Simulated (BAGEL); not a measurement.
# SiH3Cl (SiClH3): levels of theory compared

Aim: a comparison of 3 runs (B3LYP/6-31G*, PBE0/def2-SVP, PBE0/aug-cc-pVDZ) of SiH3Cl (SiClH3). 

The calculation is run with BAGEL 1.2.2.

8 further runs of the same task are left out: 6 that didn't finish, 2 set aside as unsound or not needed.

## (1) The structure to begin with

SiH3Cl has 5 atoms, charge 0, and is taken as a singlet. As SMILES, `[H][Si]([H])([H])Cl`. The shape is that of a GFN2-xTB optimisation.

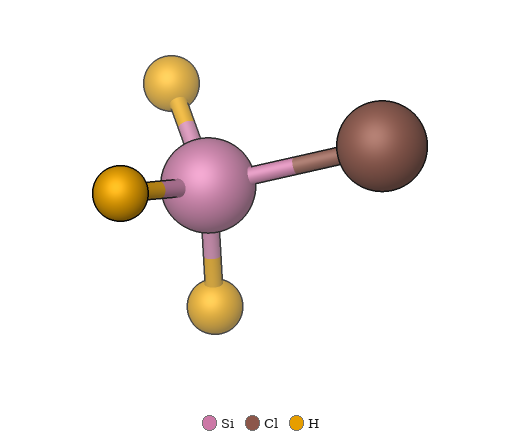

Viewed from a chosen angle; silicon pink, chlorine brown, hydrogen amber.

## (2) Energy and forces at B3LYP/6-31G(d) (density fitting with qzvpp-jkfit, spherical functions) (run 1)

The input, job.json:

```json
{ "bagel": [

{
  "title": "molecule",
  "basis": "6-31gs.json",
  "df_basis": "qzvpp-jkfit",
  "angstrom": "true",
  "geometry": [
    { "atom": "Si", "xyz": [       0.000290,       0.001940,      -0.129410 ] },
    { "atom": "Cl", "xyz": [       0.010690,      -0.020840,       1.880630 ] },
    { "atom": "H", "xyz": [       1.382330,       0.011210,      -0.594910 ] },
    { "atom": "H", "xyz": [      -0.700750,       1.203700,      -0.566480 ] },
    { "atom": "H", "xyz": [      -0.692550,      -1.196020,      -0.589840 ] }
  ]
},

{
  "title": "force",
  "method": [
    {
      "title": "ks",
      "xc_func": "b3lyp"
    }
  ]
}

]}
```

The basis set 6-31G* is read from a file made from the Basis Set Exchange's data (not shown).

The run is started by

```sh
$ BAGEL_NUM_THREADS=1 BAGEL job.json > job.out
```

Standard output:

```text
* using 1 threads per process

  ===============================================================
  ===============================================================

  *** Geometry ***

[... 20 lines left out ...]
    * Removing 7112 points whose weight is below 1.00e-10
[... 13 lines left out ...]
    * SCF iteration converged.
[... 1 line left out ...]
    * Permanent dipole moment:
[... 26 lines left out ...]
    * METHOD: FORCE                                2.80

  ===============================================================
```

It took 3.3 s on 1 thread of Arm Neoverse V2, shared host; peak memory 0.4 GiB.

## (3) Energy and forces at PBE0/def2-SVP (density fitting with qzvpp-jkfit) (run 2)

The input, calc.json:

```json
{ "bagel" : [

{
  "title" : "molecule",
  "basis" : "svp",
  "df_basis" : "qzvpp-jkfit",
  "angstrom" : true,
  "geometry" : [
    { "atom" : "Si", "xyz" : [       0.000290,       0.001940,      -0.129410 ] },
    { "atom" : "Cl", "xyz" : [       0.010690,      -0.020840,       1.880630 ] },
    { "atom" : "H", "xyz" : [       1.382330,       0.011210,      -0.594910 ] },
    { "atom" : "H", "xyz" : [      -0.700750,       1.203700,      -0.566480 ] },
    { "atom" : "H", "xyz" : [      -0.692550,      -1.196020,      -0.589840 ] }
  ]
},

{
  "title" : "force",
  "method" : [
    { "title" : "ks", "xc_func" : "pbe0" }
  ]
}

]}
```

The run is started by

```sh
$ BAGEL_NUM_THREADS=1 BAGEL calc.json > calc.out
```

Standard output:

```text
* using 1 threads per process

  ===============================================================
  ===============================================================

  *** Geometry ***

[... 20 lines left out ...]
    * Removing 7112 points whose weight is below 1.00e-10
[... 13 lines left out ...]
    * SCF iteration converged.
[... 1 line left out ...]
    * Permanent dipole moment:
[... 26 lines left out ...]
    * METHOD: FORCE                                2.81

  ===============================================================
```

Wall time 3.3 s (1 thread of Arm Neoverse V2, shared host); peak memory 0.45 GiB.

## (4) Energy and forces at PBE0/aug-cc-pVDZ (density fitting with qzvpp-jkfit) (run 3)

The input, input.json:

```json
{ "bagel" : [

{
  "title" : "molecule",
  "basis" : "aug-cc-pvdz.json",
  "df_basis" : "qzvpp-jkfit",
  "angstrom" : true,
  "geometry" : [
    { "atom" : "Si", "xyz" : [       0.000290,       0.001940,      -0.129410 ] },
    { "atom" : "Cl", "xyz" : [       0.010690,      -0.020840,       1.880630 ] },
    { "atom" : "H", "xyz" : [       1.382330,       0.011210,      -0.594910 ] },
    { "atom" : "H", "xyz" : [      -0.700750,       1.203700,      -0.566480 ] },
    { "atom" : "H", "xyz" : [      -0.692550,      -1.196020,      -0.589840 ] }
  ]
},

{
  "title" : "force",
  "method" : [
    { "title" : "ks", "xc_func" : "pbe0" }
  ]
}

]}
```

The basis set aug-cc-pVDZ is read from a file made from the Basis Set Exchange's data (not shown).

The run is started by

```sh
$ BAGEL_NUM_THREADS=1 BAGEL input.json > input.out
```

Standard output:

```text
* using 1 threads per process

  ===============================================================
  ===============================================================

  *** Geometry ***

[... 20 lines left out ...]
    * Removing 7112 points whose weight is below 1.00e-10
[... 13 lines left out ...]
    * SCF iteration converged.
[... 1 line left out ...]
    * Permanent dipole moment:
[... 26 lines left out ...]
    * METHOD: FORCE                                4.74

  ===============================================================
```

Wall time 5.1 s (1 thread of Arm Neoverse V2, shared host); peak memory 0.62 GiB.

## (5) Overview of the runs

```
run                                                                 level  energy (Eh)  dipole moment (D)  largest force (eV/Å)  wall time
  1  B3LYP/6-31G* (density fitting with qzvpp-jkfit, spherical functions)  -751.523693               1.56                 1.456      3.3 s
  2                      PBE0/def2-SVP (density fitting with qzvpp-jkfit)  -751.011329               1.25                 1.331      3.3 s
  3                   PBE0/aug-cc-pVDZ (density fitting with qzvpp-jkfit)  -751.253331               1.27                 1.677      5.1 s
```

## (6) What came out

| quantity | value |
| --- | --- |
| run 3: total energy | -751.25333 Eh |
| run 3: dipole moment | 1.27 D |
| run 3: largest force on an atom | 1.677 eV/Å |

What this shows: The dipole moment (its size) runs from 1.25 D (PBE0/def2-SVP) to 1.56 D (B3LYP/6-31G*). The two ends differ in method and basis. Totals of different functionals can't be ranked against each other. All runs together took 12 s, the longest 5.1 s.
